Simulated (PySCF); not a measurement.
**C$_{6}$H$_{10}$AlClS$_{2}$: density, localisation and related maps**

| atom | x (Å) | y (Å) | z (Å) |
| --- | --- | --- | --- |
| Cl | 5.6505 | 0.6728 | -0.0999 |
| Al | 3.7273 | 0.0785 | -0.1026 |
| S | 2.8393 | -1.6636 | -1.1306 |
| C | 1.2447 | -1.4707 | -0.2294 |
| C | 0.7813 | -0.0274 | -0.0644 |
| C | -0.5617 | 0.0162 | 0.6449 |
| C | -1.7690 | -0.5146 | -0.1525 |
| C | -2.5495 | 0.7574 | 0.2095 |
| C | -1.2530 | 1.3884 | 0.7384 |
| S | 1.9953 | 0.9930 | 0.9100 |
| H | 1.3437 | -1.9532 | 0.7436 |
| H | 0.5080 | -2.0173 | -0.8193 |
| H | 0.6930 | 0.4465 | -1.0464 |
| H | -0.4663 | -0.4580 | 1.6232 |
| H | -2.1920 | -1.4543 | 0.1949 |
| H | -1.5627 | -0.5912 | -1.2184 |
| H | -3.0247 | 1.2742 | -0.6207 |
| H | -3.2886 | 0.5915 | 0.9895 |
| H | -1.2988 | 1.8251 | 1.7324 |
| H | -0.8221 | 2.1175 | 0.0559 |

Geometry: GFN2-xTB.

All numbers below come from PBE0/pcSseg-1, SCF density, gas phase, non-relativistic in PySCF.

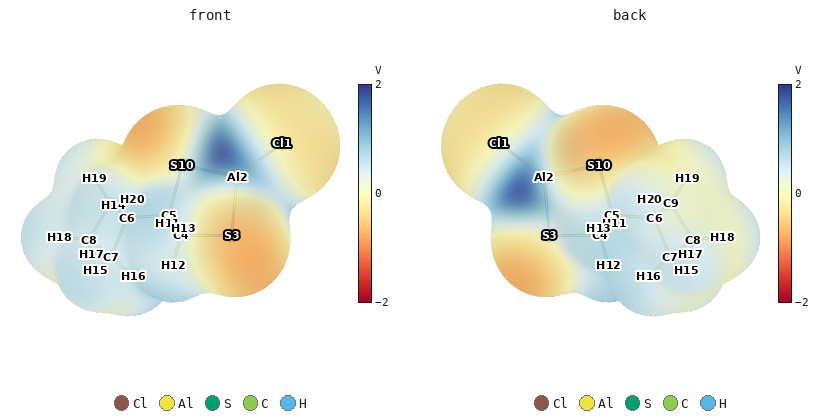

Figure 1. The electrostatic potential painted on the density surface at 0.001 e/bohr³, seen from the front and from behind; red is negative and blue positive.

Describe the electrostatic potential map.

The most negative region (about −0.8 V) lies over S3 and S10, the most positive (about +1.7 V) over Al2.

How polar is the molecule by this calculation?

Its dipole moment is 2.34 D.

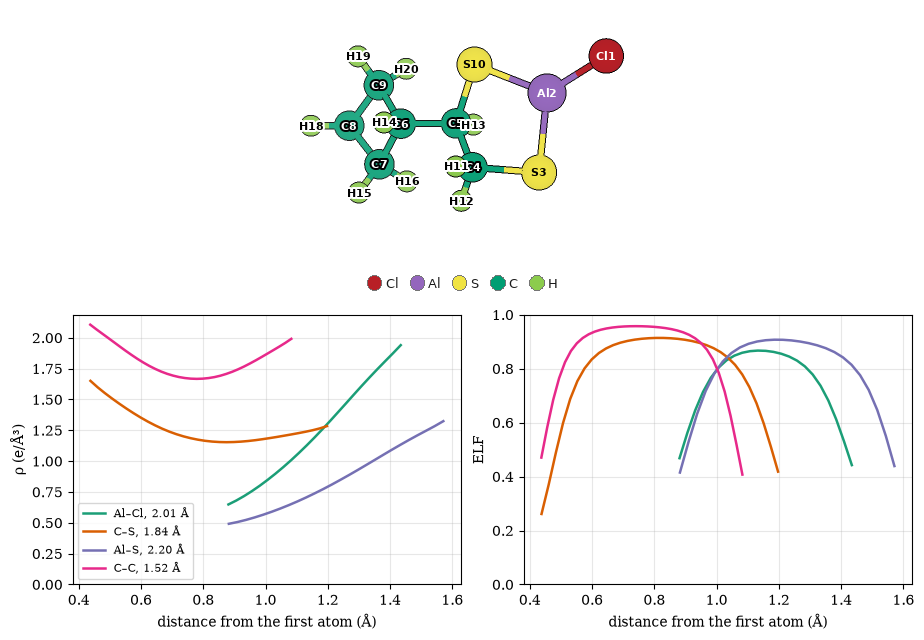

Figure 2. Total electron density and ELF along straight lines between neighbouring atoms. The curves leave out the atomic cores. The structure is drawn too.

Compare the contacts.

Al–Cl (2.01 Å): ρ is about 0.85 e/Å³ halfway; the ELF peaks at about 0.85 in the valence shell of Cl, 0.9 Å from its nucleus, and is about 0.80 at the midpoint.
C–S (1.84 Å): ρ is about 1.2 e/Å³ halfway; the ELF peaks at about 0.90 between the atoms; a shared electron pair.
Al–S (2.20 Å): the density is about 0.67 e/Å³ at the midpoint; the ELF peaks at about 0.90 in the valence shell of S, 1.0 Å from its nucleus, and is about 0.90 at the midpoint.
C–C (1.52 Å): the density is about 1.7 e/Å³ at the midpoint; the ELF peaks at about 0.95 between the atoms, as expected for localised, covalent bonding.

Cost: the PBE0/pcSseg-1 NMR shielding run behind this (20 atoms in its input) took 89 s on one thread of Arm Neoverse V1, with a peak memory of 1.2 GiB. The host was shared with other jobs, which can slow a run.
